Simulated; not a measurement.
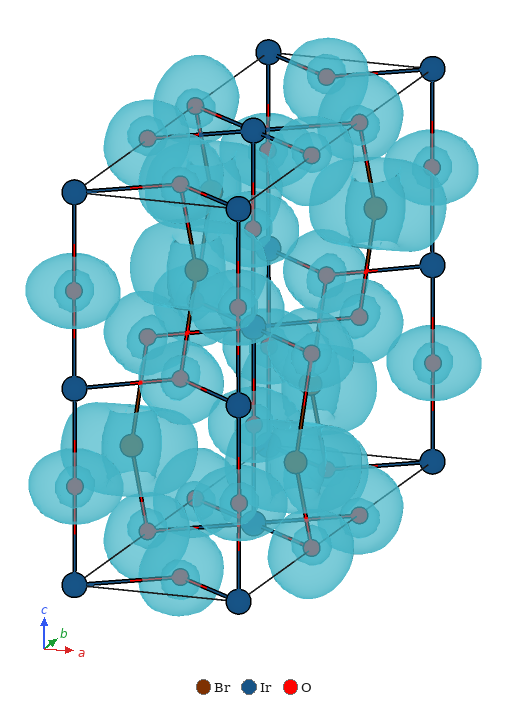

The picture shows: IrBrO₃. Isosurface of the electron localisation function at 0.7 (cyan), seen slightly off an axis. Only the valence region is drawn (cores and ρ < 0.01 e/Å³ removed). Sticks mark near contacts.

Space group Cmcm; built by placing these elements on a known structure type; computed pressure about 11 GPa in this cell; computed without spin polarisation.

Method: DFT, PAW plane waves, r2SCAN.

Core electrons are frozen (PAW), and the valence fields are smoothed inside the atomic spheres.

```xyz
20
Lattice="3.1964 0.0000 0.0000 0.0000 10.0716 0.0000 0.0000 0.0000 7.4388" Properties=species:S:1:pos:R:3 pbc="T T T"
Br    0.0000    2.9629    1.8597
Br    1.5982    7.9987    1.8597
Br    0.0000    7.1088    5.5791
Br    1.5982    2.0729    5.5791
Ir    0.0000    0.0000    0.0000
Ir    1.5982    5.0358    0.0000
Ir    0.0000    0.0000    3.7194
Ir    1.5982    5.0358    3.7194
O     0.0000    0.0263    1.8597
O     1.5982    5.0621    1.8597
O     0.0000   10.0454    5.5791
O     1.5982    5.0095    5.5791
O     0.0000    6.2783    7.4207
O     1.5982    1.2424    7.4207
O     0.0000    3.7934    3.7013
O     1.5982    8.8292    3.7013
O     0.0000    3.7934    0.0181
O     1.5982    8.8292    0.0181
O     0.0000    6.2783    3.7375
O     1.5982    1.2424    3.7375
```

Q: Where are the electrons localised?

A: At this value the surface marks out four regions wrapped around Br (the valence shell of each) and twelve regions wrapped around O (the valence shell of each), counted in one cell of 20 atoms. Regions shared between cells count once. Profiles from the grid: Ir–O (1.86 Å): the ELF peaks at about 0.80 in the valence shell of O, 0.6 Å from its nucleus, and is about 0.20 at the midpoint; no shared electron pair shows on this line. Br–O (2.02 Å): the ELF peaks at about 0.75 in the valence shell of O, 0.6 Å from its nucleus, and drops to about 0.50 between the two atoms.

Q: Which way does charge flow, and how much by Bader's partition?

A: Electrons move from Br and Ir towards O. Bader charges: Br +0.58, Ir +1.91 and O −0.88 to −0.80 e.

Timing: the run behind this (10 atoms in its input) needed 92 s on 2 threads (processor not recorded). Launch command: `dft run input.yaml --threads 2 --pin off --max-ram 3584MiB --backend cpu --events-out ev --progress --plain --runs-dir out`. The program was a development build.
